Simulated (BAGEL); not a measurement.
# C2H2FNS (SMILES FC1(S)C=N1): HF/3-21G (density fitting with qzvpp-jkfit)

Aim: the vertical singlet–triplet gap of C2H2FNS at HF/3-21G (density fitting with qzvpp-jkfit), from 2 runs. 

The calculation is run with BAGEL 1.2.2.

3 further runs of the same task are left out: 1 that didn't finish, 2 set aside as unsound or not needed.

## 1. Starting point

The species is C2H2FNS (7 atoms), meant as a singlet with charge 0. SMILES: `FC1(S)C=N1`. The coordinates come from a PBE0-D4/def2-TZVP relaxation. This is one conformer, not always the lowest.

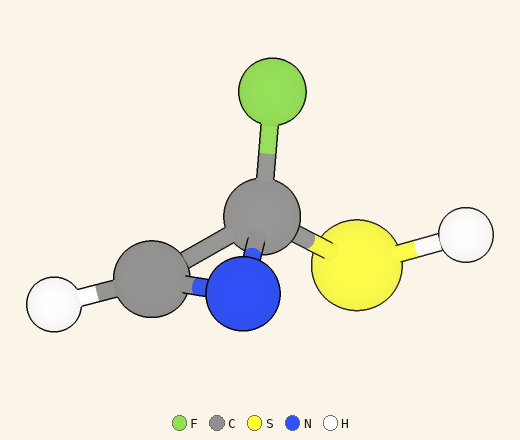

Viewed from a chosen angle; fluorine green, carbon grey, sulfur yellow, nitrogen blue, hydrogen white.

## 2. The energy at HF/3-21G (density fitting with qzvpp-jkfit)

job.json

```json
{ "bagel" : [

{
  "title" : "molecule",
  "basis" : "3-21g",
  "df_basis" : "qzvpp-jkfit",
  "angstrom" : true,
  "geometry" : [
    { "atom" : "F", "xyz" : [      -0.920500,      -1.323900,       0.173800 ] },
    { "atom" : "C", "xyz" : [      -0.150000,      -0.203700,       0.075900 ] },
    { "atom" : "S", "xyz" : [       0.372900,       0.406500,       1.652100 ] },
    { "atom" : "C", "xyz" : [      -0.273800,       0.595700,      -1.092400 ] },
    { "atom" : "N", "xyz" : [       0.718500,      -0.178200,      -1.112300 ] },
    { "atom" : "H", "xyz" : [       1.082000,      -0.688200,       1.979900 ] },
    { "atom" : "H", "xyz" : [      -0.768000,       1.323700,      -1.722600 ] }
  ]
},

{
  "title" : "hf"
},

{
  "title" : "print",
  "file" : "orbitals.molden",
  "orbitals" : true
}

]}
```

On the command line:

```
$ BAGEL_NUM_THREADS=1 BAGEL job.json > job.out
```

What it wrote:

```text
* using 1 threads per process

  ===============================================================
  ===============================================================

  *** Geometry ***

  { "atom" : "F", "xyz" : [     -1.739493,     -2.501808,      0.328434 ] },
  { "atom" : "C", "xyz" : [     -0.283459,     -0.384937,      0.143430 ] },
  { "atom" : "S", "xyz" : [      0.704679,      0.768174,      3.122017 ] },
  { "atom" : "C", "xyz" : [     -0.517407,      1.125710,     -2.064337 ] },
  { "atom" : "N", "xyz" : [      1.357768,     -0.336749,     -2.101942 ] },
  { "atom" : "H", "xyz" : [      2.044684,     -1.300510,      3.741469 ] },
  { "atom" : "H", "xyz" : [     -1.451310,      2.501430,     -3.255242 ] },

  Number of auxiliary basis functions:      468

  Since a DF basis is specified, we compute 2- and 3-index integrals:
    o Being stored without compression. Storage requirement is 0.011 GB

  Number of basis functions:       53
  Number of electrons      :       46

    * METHOD: MOLECULE                             0.16

  *** RHF ***

  === Nuclear Repulsion ===
   210.9699103320

      * DIIS with orbital gradients will be used.

  === RHF iteration (3-21g) ===
      0       -624.77994037          0.02450177           0.04
      1       -624.87702625          0.01690811           0.03
      2       -624.92816683          0.00195335           0.03
      3       -624.92973716          0.00103067           0.03
      4       -624.93000966          0.00023655           0.04
      5       -624.93005490          0.00009393           0.03
      6       -624.93006216          0.00003256           0.03
      7       -624.93006301          0.00001200           0.03
      8       -624.93006314          0.00000398           0.03
      9       -624.93006315          0.00000134           0.03
     10       -624.93006315          0.00000046           0.03
     11       -624.93006315          0.00000024           0.03
     12       -624.93006315          0.00000008           0.03
     13       -624.93006315          0.00000004           0.03
     14       -624.93006315          0.00000002           0.03
     15       -624.93006315          0.00000001           0.04
    * SCF iteration converged.

    * Permanent dipole moment:
           (    0.212261,    -0.648145,     0.187941) a.u.

    * METHOD: HF                                   0.67

    * METHOD: PRINT                                0.01

  ===============================================================
```

Run time: 1.1 s. Hardware: 1 thread of AMD EPYC 7B13 (Zen 3), shared host; peak memory 0.083 GiB.

## 3. The triplet at the same level

calc.json

```json
{ "bagel": [

{
  "title": "molecule",
  "basis": "3-21g",
  "df_basis": "qzvpp-jkfit",
  "angstrom": "true",
  "geometry": [
    { "atom": "F", "xyz": [   -0.920500,   -1.323900,    0.173800 ] },
    { "atom": "C", "xyz": [   -0.150000,   -0.203700,    0.075900 ] },
    { "atom": "S", "xyz": [    0.372900,    0.406500,    1.652100 ] },
    { "atom": "C", "xyz": [   -0.273800,    0.595700,   -1.092400 ] },
    { "atom": "N", "xyz": [    0.718500,   -0.178200,   -1.112300 ] },
    { "atom": "H", "xyz": [    1.082000,   -0.688200,    1.979900 ] },
    { "atom": "H", "xyz": [   -0.768000,    1.323700,   -1.722600 ] }
  ]
},
{
  "title": "uhf",
  "nopen": 2
},
{
  "title": "print",
  "file": "orbitals.molden",
  "orbitals": "true"
}

]}
```

On the command line:

```
$ BAGEL_NUM_THREADS=1 BAGEL calc.json > calc.out
```

What it wrote:

```text
* using 1 threads per process

  ===============================================================
  ===============================================================

  *** Geometry ***

  { "atom" : "F", "xyz" : [     -1.739493,     -2.501808,      0.328434 ] },
  { "atom" : "C", "xyz" : [     -0.283459,     -0.384937,      0.143430 ] },
  { "atom" : "S", "xyz" : [      0.704679,      0.768174,      3.122017 ] },
  { "atom" : "C", "xyz" : [     -0.517407,      1.125710,     -2.064337 ] },
  { "atom" : "N", "xyz" : [      1.357768,     -0.336749,     -2.101942 ] },
  { "atom" : "H", "xyz" : [      2.044684,     -1.300510,      3.741469 ] },
  { "atom" : "H", "xyz" : [     -1.451310,      2.501430,     -3.255242 ] },

  Number of auxiliary basis functions:      468

  Since a DF basis is specified, we compute 2- and 3-index integrals:
    o Being stored without compression. Storage requirement is 0.011 GB

  Number of basis functions:       53
  Number of electrons      :       46

    * METHOD: MOLECULE                             0.16

  *** Open-shell HF ***

  === Nuclear Repulsion ===
   210.9699103320

      * DIIS with orbital gradients will be used.

  === UHF iteration (3-21g) ===
      0       -624.56172438          0.05157500           0.07
      1       -624.70084764          0.03491750           0.07
      2       -624.75053775          0.02225961           0.07
      3       -624.78090056          0.00334506           0.07
      4       -624.78677308          0.00213937           0.07
      5       -624.79009400          0.00125641           0.07
      6       -624.79128569          0.00073112           0.07
      7       -624.79164412          0.00053463           0.06
      8       -624.79187324          0.00034247           0.07
      9       -624.79202154          0.00019872           0.07
     10       -624.79207024          0.00013947           0.07
     11       -624.79209222          0.00012010           0.07
     12       -624.79210831          0.00011020           0.07
     13       -624.79212563          0.00010372           0.07
     14       -624.79214377          0.00009580           0.06
     15       -624.79217235          0.00008205           0.07
     16       -624.79219975          0.00006388           0.07
     17       -624.79222223          0.00004871           0.07
     18       -624.79222517          0.00003793           0.06
     19       -624.79222900          0.00003112           0.06
     20       -624.79223148          0.00002516           0.06
     21       -624.79223337          0.00001655           0.07
     22       -624.79223380          0.00001148           0.06
     23       -624.79223414          0.00000746           0.06
     24       -624.79223424          0.00000399           0.06
     25       -624.79223426          0.00000316           0.09
     26       -624.79223429          0.00000275           0.06
     27       -624.79223431          0.00000206           0.06
     28       -624.79223434          0.00000145           0.06
     29       -624.79223434          0.00000115           0.06
     30       -624.79223435          0.00000080           0.06
     31       -624.79223435          0.00000041           0.06
     32       -624.79223435          0.00000026           0.06
     33       -624.79223435          0.00000015           0.06
     34       -624.79223435          0.00000008           0.06
     35       -624.79223435          0.00000004           0.06
     36       -624.79223435          0.00000002           0.06
     37       -624.79223435          0.00000001           0.06
     38       -624.79223435          0.00000001           0.06
    * SCF iteration converged.

    * S^2 (UHF) is 2.0257

    * Permanent dipole moment:
           (   -0.208248,    -0.233357,    -0.031252) a.u.

    * METHOD: UHF                                  2.65

    * METHOD: PRINT                                0.01

  ===============================================================
```

It took 3.3 s on 1 thread of AMD EPYC 7B13 (Zen 3), shared host; peak memory 0.083 GiB.

## 4. Outcome

At HF/3-21G (density fitting with qzvpp-jkfit):

```
                                        quantity          value
                           singlet: total energy  -624.93006 Eh
                          singlet: dipole moment         1.80 D
                            singlet: HOMO energy      -10.71 eV
                            singlet: LUMO energy        3.25 eV
                          singlet: HOMO–LUMO gap       13.97 eV
                           triplet: total energy  -624.79223 Eh
                          triplet: dipole moment         0.80 D
                                   triplet: ⟨S²⟩          2.026
vertical energy of the triplet above the singlet       3.751 eV
```

At this shape the triplet lies 3.75 eV (86 kcal/mol) above the singlet.
